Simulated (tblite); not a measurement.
Geometry relaxation of C$_{3}$H$_{8}$Br$_{2}$GeO (part 1 of 2)

System: C$_{3}$H$_{8}$Br$_{2}$GeO.
Method: GFN2-xTB geometry optimisation, gas phase (tblite 0.8.0).

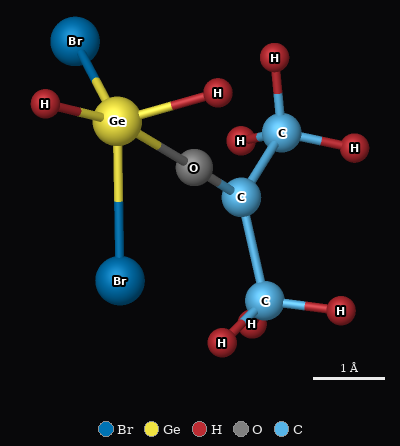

Fig. 1: The starting structure (ball-and-stick view, seen at a tilt). Sticks mark near contacts. Bond lengths as drawn: Br–Ge 2.27 to 2.31 Å, C–C 1.51 Å, C–H 1.08 to 1.13 Å, C–O 1.22 Å, Ge–H 1.51 to 1.53 Å and Ge–O 1.95 Å.

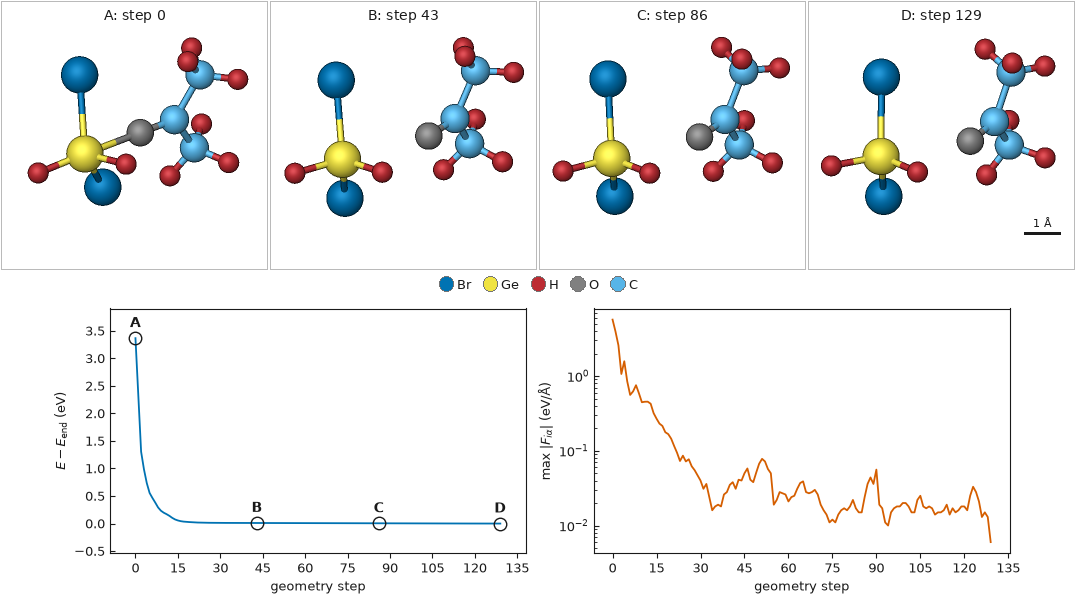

Fig. 2: Frames of the relaxation (ball-and-stick view, seen at a tilt) above the curves, on which the letters mark them (steps are counted from 0).

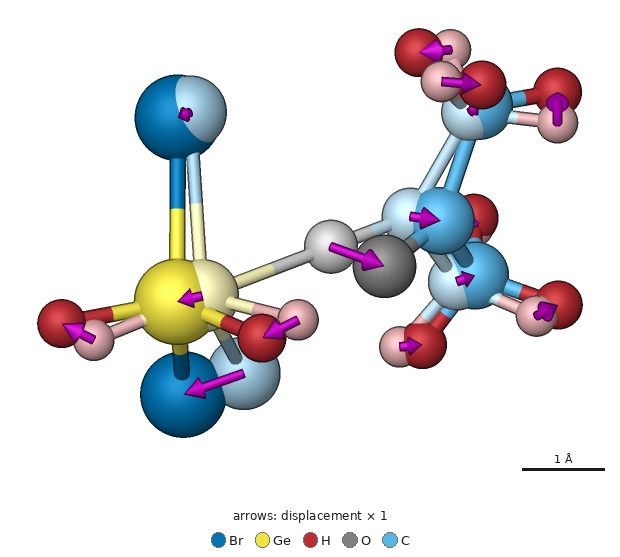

Fig. 3: Start (faint) and end (solid) with the displacements as pink arrows, at true length (ball-and-stick view, seen at a tilt). The two geometries are laid on each other by the best rigid fit. The largest move after the best rigid fit is that of Br3, 0.79 Å. By element the largest moves are Br 0.79 Å, O 0.76 Å, H 0.66 Å, C 0.39 Å, Ge 0.32 Å. Distances before and after: Ge2–O6 1.953 → 2.678 Å, C9–H15 1.125 → 1.086 Å, C8–H12 1.122 → 1.087 Å, Ge2–H4 1.530 → 1.500 Å. Bonds break: Ge2–O6 (1.95 → 2.68 Å). Among the angles that change: Br3–Ge2–H4 107.0° → 113.4°, Br1–Ge2–H5 109.5° → 103.4°, Br1–Ge2–H4 108.1° → 113.5°. After 129 geometry steps the energy has fallen by 3.366 eV. Largest force component: 5.7 eV/Å at the start, 0.006 eV/Å at the end. (Atoms are counted from 1 in the order of the input.)

These pictures come from the run below.

The input:
```
{"job": {"kind": "relax", "xc": "GFN2-xTB", "basis": "xTB"}, "charge": 0, "multiplicity": 1}
Br    -1.745100     1.280600    -0.073100
Ge    -0.024200    -0.199800     0.007600
Br     1.959000     0.940800    -0.330300
H      0.032200    -0.785300     1.420400
H     -0.188400    -1.225600    -1.092700
O      0.427200     1.313500     1.157000
C      0.718200     2.264400     1.857600
C     -0.300400     2.939300     2.748500
C      2.123000     2.820800     1.911700
H     -0.586300     3.901600     2.304300
H      0.081300     3.131900     3.741400
H     -1.225100     2.306600     2.812100
H      2.560600     2.591900     2.904100
H      2.734200     2.390900     1.104500
H      2.091500     3.942300     1.827700
```

The first line tells a small driver script what to run in tblite; the rest is the geometry in Å.

Run as:
```bash
OMP_NUM_THREADS=1 python <driver script> task.json out
```

What the program printed:
```
step      E/eV     max force
  0    -670.63623    6.470
  1    -671.68245    5.198
  2    -672.69844    3.069
  3    -673.01659    1.331
  4    -673.26730    1.680
  5    -673.44723    0.984
  6    -673.53783    0.601
  7    -673.62200    0.712
  8    -673.71031    0.852
  9    -673.76947    0.648
 10    -673.80572    0.639
 11    -673.83227    0.632
 12    -673.86271    0.515
 13    -673.89918    0.490
 14    -673.92805    0.368
 15    -673.94649    0.331
 16    -673.95926    0.262
 17    -673.96714    0.217
 18    -673.97196    0.183
 19    -673.97552    0.178
 20    -673.97865    0.150
 21    -673.98166    0.153
 22    -673.98411    0.115
 23    -673.98571    0.079
 24    -673.98689    0.087
 25    -673.98791    0.089
 26    -673.98874    0.084
 27    -673.98938    0.064
 28    -673.98987    0.058
 29    -673.99026    0.049
 30    -673.99056    0.042
 31    -673.99079    0.036
 32    -673.99099    0.043
 33    -673.99114    0.031
 34    -673.99123    0.022
 35    -673.99127    0.018
 36    -673.99129    0.019
 37    -673.99133    0.021
 38    -673.99138    0.032
 39    -673.99147    0.037
 40    -673.99158    0.039
 41    -673.99172    0.040
 42    -673.99188    0.033
 43    -673.99207    0.043
 44    -673.99232    0.044
 45    -673.99264    0.052
 46    -673.99299    0.059
 47    -673.99334    0.048
 48    -673.99369    0.049
 49    -673.99405    0.053
 50    -673.99446    0.067
 51    -673.99496    0.078
 52    -673.99547    0.075
 53    -673.99572    0.062
 54    -673.99583    0.064
 55    -673.99606    0.027
 56    -673.99615    0.029
 57    -673.99636    0.032
 58    -673.99655    0.033
 59    -673.99678    0.031
 60    -673.99691    0.023
 61    -673.99698    0.025
 62    -673.99706    0.027
 63    -673.99719    0.031
 64    -673.99734    0.040
 65    -673.99750    0.044
 66    -673.99766    0.030
 67    -673.99780    0.030
 68    -673.99793    0.030
 69    -673.99807    0.033
 70    -673.99822    0.030
 71    -673.99835    0.025
 72    -673.99843    0.018
 73    -673.99848    0.016
 74    -673.99852    0.014
 75    -673.99857    0.014
 76    -673.99862    0.016
 77    -673.99866    0.018
 78    -673.99869    0.018
 79    -673.99872    0.019
 80    -673.99876    0.019
 81    -673.99881    0.019
 82    -673.99895    0.027
 83    -673.99899    0.024
 84    -673.99906    0.018
 85    -673.99911    0.020
 86    -673.99922    0.028
 87    -673.99939    0.044
 88    -673.99966    0.055
 89    -673.99996    0.045
 90    -673.99995    0.081
 91    -674.00022    0.021
 92    -674.00027    0.018
 93    -674.00033    0.012
 94    -674.00036    0.016
 95    -674.00040    0.016
 96    -674.00042    0.018
 97    -674.00045    0.020
 98    -674.00051    0.021
 99    -674.00060    0.020
100    -674.00072    0.021
101    -674.00081    0.018
102    -674.00086    0.016
103    -674.00090    0.016
104    -674.00095    0.024
105    -674.00103    0.028
106    -674.00114    0.022
107    -674.00126    0.020
108    -674.00136    0.021
109    -674.00143    0.021
110    -674.00149    0.020
111    -674.00154    0.016
112    -674.00158    0.016
113    -674.00164    0.021
114    -674.00169    0.020
115    -674.00177    0.015
116    -674.00184    0.018
117    -674.00189    0.016
118    -674.00193    0.018
119    -674.00198    0.018
120    -674.00201    0.018
121    -674.00205    0.020
122    -674.00213    0.027
123    -674.00227    0.035
124    -674.00242    0.030
125    -674.00256    0.023
126    -674.00263    0.018
127    -674.00267    0.015
128    -674.00269    0.013
129    -674.00271    0.007
```

Trajectory as extended XYZ (Å, eV, eV/Å), 32 of the 130 frames kept, from step=0 to step=129:
```
15
Properties=species:S:1:pos:R:3:forces:R:3 step=0 energy=-670.63623
Br   -1.7451    1.2806   -0.0731   -2.0680  -0.0490  -1.2600
Ge   -0.0242   -0.1998    0.0076    0.2180  -0.9460  -0.5840
Br    1.9590    0.9408   -0.3303    2.8120  -2.6180  -5.2060
H     0.0322   -0.7853    1.4204   -0.1180  -0.5550  -0.2730
H    -0.1884   -1.2256   -1.0927   -0.1050  -0.2560  -0.2800
O     0.4272    1.3135    1.1570   -0.7300   2.7620   5.6870
C     0.7182    2.2644    1.8576    0.1540   0.7740   1.0820
C    -0.3004    2.9393    2.7485   -0.8760  -0.3480  -0.4990
C     2.1230    2.8208    1.9117   -0.0100   1.0730   0.6160
H    -0.5863    3.9016    2.3043    0.0660  -0.2350   0.0800
H     0.0813    3.1319    3.7414    0.1500  -0.0240   0.0570
H    -1.2251    2.3066    2.8121    0.7880   0.5870  -0.0210
H     2.5606    2.5919    2.9041   -0.2240   0.0630  -0.5860
H     2.7342    2.3909    1.1045   -0.0330   0.8070   1.0780
H     2.0915    3.9423    1.8277   -0.0250  -1.0340   0.1090
15
Properties=species:S:1:pos:R:3:forces:R:3 step=4 energy=-673.26730
Br   -1.8729    1.2386   -0.1858    0.3050  -0.5230  -0.3350
Ge    0.0042   -0.2159   -0.0258    0.1280   0.2370  -0.3090
Br    2.1176    0.7069   -0.7252   -0.5290  -0.6240  -0.3640
H     0.0233   -0.8367    1.3783   -0.0020  -0.2210  -0.3640
H    -0.2031   -1.2625   -1.1368   -0.1040  -0.0360  -0.1010
O     0.3828    1.3510    1.4665    0.2020  -1.5780  -0.5390
C     0.7310    2.3668    1.9908    0.1090   0.5470   0.5630
C    -0.3287    3.0071    2.7970   -0.1700  -0.0520  -0.1850
C     2.1218    2.8759    1.9530   -0.0870   0.3340   0.1430
H    -0.5997    3.9195    2.3061   -0.2400   0.6580   0.1020
H     0.0763    3.1466    3.7662   -0.0400   0.5390   0.9990
H    -1.1921    2.3273    2.8058    0.2030   0.3770   0.1360
H     2.5664    2.5977    2.9010    0.1700   0.1770   0.2410
H     2.7304    2.4423    1.1720   -0.1030  -0.1220  -0.1610
H     2.1004    3.9493    1.8377    0.1590   0.2860   0.1740
15
Properties=species:S:1:pos:R:3:forces:R:3 step=8 energy=-673.71031
Br   -1.8633    1.1075   -0.3174    0.2930   0.0080  -0.0570
Ge    0.0371   -0.2151   -0.1125   -0.1920  -0.7100  -0.1040
Br    2.0835    0.4586   -1.0036   -0.1980   0.1590   0.2030
H     0.0217   -0.9099    1.2594    0.0960  -0.0210  -0.3650
H    -0.2381   -1.2873   -1.1826   -0.1630  -0.0780  -0.0940
O     0.4745    1.2541    1.6328    0.3000   0.7540   0.2600
C     0.7329    2.3637    2.0800    0.1300  -0.1570   0.0000
C    -0.3283    3.0856    2.8463    0.1400   0.1020   0.1660
C     2.1118    2.9331    1.9954    0.0940  -0.1530   0.0230
H    -0.6358    4.0242    2.3613    0.3370  -0.2970   0.2790
H     0.0191    3.2633    3.8821   -0.2360   0.1230  -0.6140
H    -1.1741    2.4088    2.8444   -0.3570   0.1050   0.2380
H     2.5982    2.6527    2.9357    0.0200   0.1860  -0.0610
H     2.6846    2.4595    1.1938   -0.1530   0.0900   0.0360
H     2.1339    4.0152    1.8855   -0.1110  -0.1120   0.0910
15
Properties=species:S:1:pos:R:3:forces:R:3 step=12 energy=-673.86271
Br   -1.7900    1.0857   -0.3460    0.0250   0.1180  -0.0490
Ge    0.0110   -0.3168   -0.1542    0.0000   0.0620  -0.2910
Br    2.0148    0.4624   -0.9760   -0.0370   0.0930   0.0590
H     0.0422   -0.9380    1.1882    0.0880  -0.2490   0.2560
H    -0.2825   -1.3264   -1.2244   -0.1650  -0.3700  -0.2850
O     0.5347    1.2758    1.6416   -0.2050  -0.3880  -0.0650
C     0.7527    2.3703    2.1099   -0.0220   0.1040   0.1320
C    -0.3270    3.0819    2.8564   -0.1520  -0.0280  -0.0400
C     2.1236    2.9410    2.0117   -0.0380   0.2060   0.1150
H    -0.5897    4.0242    2.3999    0.0260   0.2080  -0.3410
H    -0.0134    3.3188    3.8569    0.2430   0.0090   0.4540
H    -1.2179    2.4563    2.8944    0.0360   0.0180  -0.0300
H     2.6225    2.6938    2.9452    0.1860  -0.0110   0.0660
H     2.6543    2.4670    1.1876    0.0390   0.0850   0.0640
H     2.1225    4.0179    1.9094   -0.0260   0.1440  -0.0470
15
Properties=species:S:1:pos:R:3:forces:R:3 step=17 energy=-673.96714
Br   -1.7302    1.0794   -0.4177    0.0330   0.0190  -0.0010
Ge   -0.0147   -0.4305   -0.2587   -0.0570  -0.0750   0.1040
Br    1.9623    0.4332   -1.0227   -0.0080   0.0260   0.0200
H     0.0844   -1.0332    1.1299    0.0070   0.0250  -0.2150
H    -0.3715   -1.4631   -1.3383    0.0240   0.0040   0.0940
O     0.5517    1.2598    1.7271   -0.0920   0.0510   0.0600
C     0.7556    2.3672    2.1839   -0.0400  -0.0550  -0.0360
C    -0.3302    3.1239    2.8969    0.1280   0.0300   0.0220
C     2.1186    2.9869    2.0635   -0.0350  -0.0730  -0.0110
H    -0.5378    4.0570    2.3706    0.0440  -0.1070   0.0180
H    -0.0086    3.3766    3.9091   -0.0040  -0.0160  -0.1140
H    -1.2411    2.5246    2.9375    0.1190   0.0840  -0.0210
H     2.6875    2.7478    2.9625   -0.0490   0.0610   0.0250
H     2.6288    2.5197    1.2234    0.0680   0.0480  -0.0280
H     2.1028    4.0646    1.9337   -0.1390  -0.0240   0.0810
15
Properties=species:S:1:pos:R:3:forces:R:3 step=21 energy=-673.98166
Br   -1.7131    1.0893   -0.4191   -0.0240  -0.0020  -0.0140
Ge   -0.0271   -0.4473   -0.2639    0.0320   0.1160  -0.0950
Br    1.9464    0.4501   -1.0003   -0.0160  -0.0240  -0.0160
H     0.0928   -1.0450    1.1001    0.0000  -0.0740   0.0790
H    -0.3778   -1.4821   -1.3330    0.0080  -0.0060   0.0210
O     0.5283    1.2535    1.7294    0.0110  -0.0660   0.0010
C     0.7548    2.3556    2.1829    0.0440  -0.0010   0.0100
C    -0.3108    3.1276    2.8971   -0.0500  -0.0210  -0.0290
C     2.1127    2.9813    2.0650    0.0310   0.0150  -0.0130
H    -0.5206    4.0471    2.3589    0.0640   0.0920  -0.0270
H     0.0030    3.3793    3.9050    0.0910   0.0640   0.0370
H    -1.2245    2.5429    2.9372   -0.0660  -0.0610   0.0210
H     2.6843    2.7635    2.9672   -0.0530  -0.0190   0.0260
H     2.6405    2.5372    1.2238    0.0350   0.0170  -0.0190
H     2.0688    4.0609    1.9504   -0.1060  -0.0320   0.0180
15
Properties=species:S:1:pos:R:3:forces:R:3 step=25 energy=-673.98791
Br   -1.7153    1.0904   -0.4289   -0.0210   0.0130  -0.0080
Ge   -0.0268   -0.4405   -0.2748   -0.0070  -0.0510   0.0720
Br    1.9441    0.4420   -1.0135    0.0390   0.0230  -0.0240
H     0.0953   -1.0626    1.0886   -0.0080   0.0160  -0.0150
H    -0.3792   -1.4913   -1.3281    0.0000   0.0170  -0.0180
O     0.5231    1.2422    1.7448    0.0530  -0.0070  -0.0110
C     0.7565    2.3477    2.1878   -0.0390  -0.0420  -0.0200
C    -0.3066    3.1328    2.8978    0.0220  -0.0030  -0.0010
C     2.1109    2.9800    2.0662   -0.0460  -0.0070   0.0200
H    -0.5020    4.0559    2.3536    0.0260  -0.0350   0.0190
H     0.0202    3.3932    3.9040    0.0030   0.0030  -0.0680
H    -1.2228    2.5470    2.9418    0.0110   0.0550   0.0380
H     2.6737    2.7682    2.9753   -0.0060  -0.0190  -0.0010
H     2.6516    2.5513    1.2238   -0.0150   0.0220   0.0330
H     2.0349    4.0577    1.9622   -0.0100   0.0150  -0.0170
15
Properties=species:S:1:pos:R:3:forces:R:3 step=29 energy=-673.99026
Br   -1.7176    1.0927   -0.4324    0.0200  -0.0260   0.0060
Ge   -0.0270   -0.4429   -0.2711    0.0110   0.0270  -0.0270
Br    1.9464    0.4456   -1.0171   -0.0250  -0.0100   0.0050
H     0.0949   -1.0680    1.0873   -0.0040   0.0010   0.0310
H    -0.3796   -1.4904   -1.3290    0.0030   0.0210  -0.0110
O     0.5298    1.2317    1.7437   -0.0160  -0.0270   0.0010
C     0.7540    2.3386    2.1857    0.0180   0.0100  -0.0030
C    -0.3024    3.1307    2.8947   -0.0040  -0.0080  -0.0060
C     2.1034    2.9798    2.0696    0.0120   0.0150  -0.0040
H    -0.4887    4.0547    2.3519   -0.0090  -0.0090  -0.0470
H     0.0316    3.3999    3.8937    0.0380  -0.0150   0.0230
H    -1.2240    2.5579    2.9520   -0.0280   0.0150   0.0150
H     2.6665    2.7665    2.9781   -0.0130   0.0080   0.0090
H     2.6527    2.5605    1.2293   -0.0120  -0.0090  -0.0060
H     2.0180    4.0569    1.9643    0.0070   0.0060   0.0130
15
Properties=species:S:1:pos:R:3:forces:R:3 step=33 energy=-673.99114
Br   -1.7166    1.0908   -0.4301   -0.0050   0.0020   0.0040
Ge   -0.0250   -0.4399   -0.2686    0.0000  -0.0240   0.0170
Br    1.9451    0.4490   -1.0147    0.0080   0.0040  -0.0060
H     0.0928   -1.0664    1.0929   -0.0050   0.0080  -0.0180
H    -0.3775   -1.4833   -1.3303    0.0040   0.0090  -0.0070
O     0.5300    1.2263    1.7413    0.0060   0.0240   0.0180
C     0.7533    2.3344    2.1821   -0.0160  -0.0070   0.0110
C    -0.3011    3.1283    2.8925   -0.0030   0.0090   0.0050
C     2.1013    2.9799    2.0692   -0.0080  -0.0140  -0.0020
H    -0.4860    4.0493    2.3426   -0.0020  -0.0110  -0.0040
H     0.0431    3.3969    3.8896    0.0030   0.0040  -0.0220
H    -1.2279    2.5638    2.9580    0.0100  -0.0040   0.0060
H     2.6604    2.7660    2.9802   -0.0030   0.0070  -0.0010
H     2.6519    2.5615    1.2297    0.0050  -0.0010  -0.0070
H     2.0139    4.0573    1.9663    0.0060  -0.0060   0.0070
15
Properties=species:S:1:pos:R:3:forces:R:3 step=37 energy=-673.99133
Br   -1.7163    1.0888   -0.4310    0.0020  -0.0020   0.0080
Ge   -0.0247   -0.4428   -0.2693    0.0020   0.0120  -0.0170
Br    1.9451    0.4468   -1.0189   -0.0040   0.0010   0.0060
H     0.0922   -1.0672    1.0906    0.0000  -0.0040   0.0090
H    -0.3777   -1.4824   -1.3336    0.0030   0.0000  -0.0060
O     0.5306    1.2255    1.7463   -0.0080  -0.0110   0.0000
C     0.7524    2.3343    2.1847    0.0080   0.0000  -0.0020
C    -0.3014    3.1298    2.8931    0.0030  -0.0020  -0.0040
C     2.1003    2.9799    2.0700    0.0040   0.0020   0.0010
H    -0.4856    4.0483    2.3398   -0.0090   0.0020  -0.0040
H     0.0457    3.3999    3.8880   -0.0010   0.0180   0.0010
H    -1.2278    2.5657    2.9615    0.0020  -0.0070   0.0070
H     2.6598    2.7678    2.9811    0.0020  -0.0050  -0.0010
H     2.6513    2.5623    1.2299   -0.0040  -0.0020   0.0040
H     2.0136    4.0573    1.9684    0.0000  -0.0020  -0.0020
15
Properties=species:S:1:pos:R:3:forces:R:3 step=42 energy=-673.99188
Br   -1.7169    1.0867   -0.4186   -0.0110   0.0100  -0.0070
Ge   -0.0234   -0.4425   -0.2727    0.0030   0.0020   0.0230
Br    1.9464    0.4528   -1.0144    0.0040   0.0070   0.0060
H     0.0879   -1.0661    1.0903    0.0040  -0.0110  -0.0310
H    -0.3709   -1.4738   -1.3469   -0.0020  -0.0040   0.0080
O     0.5251    1.2193    1.7547    0.0280   0.0120  -0.0110
C     0.7510    2.3304    2.1855    0.0000   0.0080   0.0270
C    -0.3006    3.1313    2.8903   -0.0040   0.0100   0.0140
C     2.0994    2.9753    2.0709    0.0000  -0.0030  -0.0030
H    -0.4957    4.0406    2.3248   -0.0190  -0.0200  -0.0160
H     0.0544    3.4237    3.8763   -0.0040   0.0010   0.0020
H    -1.2213    2.5598    2.9772    0.0010   0.0190   0.0060
H     2.6588    2.7648    2.9823    0.0000  -0.0200  -0.0050
H     2.6497    2.5586    1.2306    0.0110  -0.0100  -0.0030
H     2.0138    4.0530    1.9704   -0.0110  -0.0010  -0.0100
15
Properties=species:S:1:pos:R:3:forces:R:3 step=46 energy=-673.99299
Br   -1.7198    1.0872   -0.3956   -0.0080   0.0020  -0.0260
Ge   -0.0211   -0.4397   -0.2766   -0.0290   0.0130  -0.0090
Br    1.9473    0.4716   -0.9963    0.0210   0.0120  -0.0100
H     0.0822   -1.0716    1.0802    0.0150  -0.0370  -0.0030
H    -0.3585   -1.4587   -1.3691   -0.0030   0.0190   0.0390
O     0.5249    1.2116    1.7654   -0.0100   0.0100   0.0320
C     0.7509    2.3239    2.1939   -0.0090  -0.0060  -0.0580
C    -0.2995    3.1358    2.8884   -0.0010  -0.0080  -0.0010
C     2.0988    2.9656    2.0718    0.0120   0.0040   0.0080
H    -0.5229    4.0163    2.2876    0.0040  -0.0300  -0.0100
H     0.0696    3.4749    3.8537   -0.0100   0.0070   0.0070
H    -1.2098    2.5560    3.0134   -0.0140   0.0010   0.0180
H     2.6578    2.7510    2.9822    0.0220   0.0120   0.0080
H     2.6492    2.5473    1.2317   -0.0150  -0.0010   0.0040
H     2.0088    4.0427    1.9699    0.0240   0.0020   0.0010
15
Properties=species:S:1:pos:R:3:forces:R:3 step=50 energy=-673.99446
Br   -1.7273    1.0862   -0.3846   -0.0030   0.0140  -0.0230
Ge   -0.0219   -0.4319   -0.2813    0.0400   0.0200   0.0270
Br    1.9533    0.4849   -0.9901   -0.0300   0.0020   0.0110
H     0.0808   -1.0880    1.0650    0.0170  -0.0070   0.0010
H    -0.3489   -1.4401   -1.3815   -0.0220  -0.0050  -0.0030
O     0.5234    1.2037    1.7856   -0.0260  -0.0220  -0.0310
C     0.7499    2.3210    2.1993    0.0030  -0.0060   0.0670
C    -0.2997    3.1404    2.8885   -0.0130  -0.0050  -0.0060
C     2.1004    2.9582    2.0750   -0.0120  -0.0060  -0.0040
H    -0.5518    3.9861    2.2501    0.0110   0.0020   0.0110
H     0.0785    3.5273    3.8334   -0.0090  -0.0030  -0.0570
H    -1.2005    2.5547    3.0539    0.0150  -0.0140   0.0100
H     2.6628    2.7410    2.9833   -0.0030   0.0220  -0.0060
H     2.6451    2.5354    1.2339    0.0020   0.0020  -0.0080
H     2.0136    4.0351    1.9701    0.0290   0.0060   0.0100
```

The GFN2-xTB geometry optimisation behind this (15 atoms in its input) took 3.5 s (wall time) on one thread of Intel Xeon Platinum 8259CL. The host was shared with other jobs, which can slow a run.
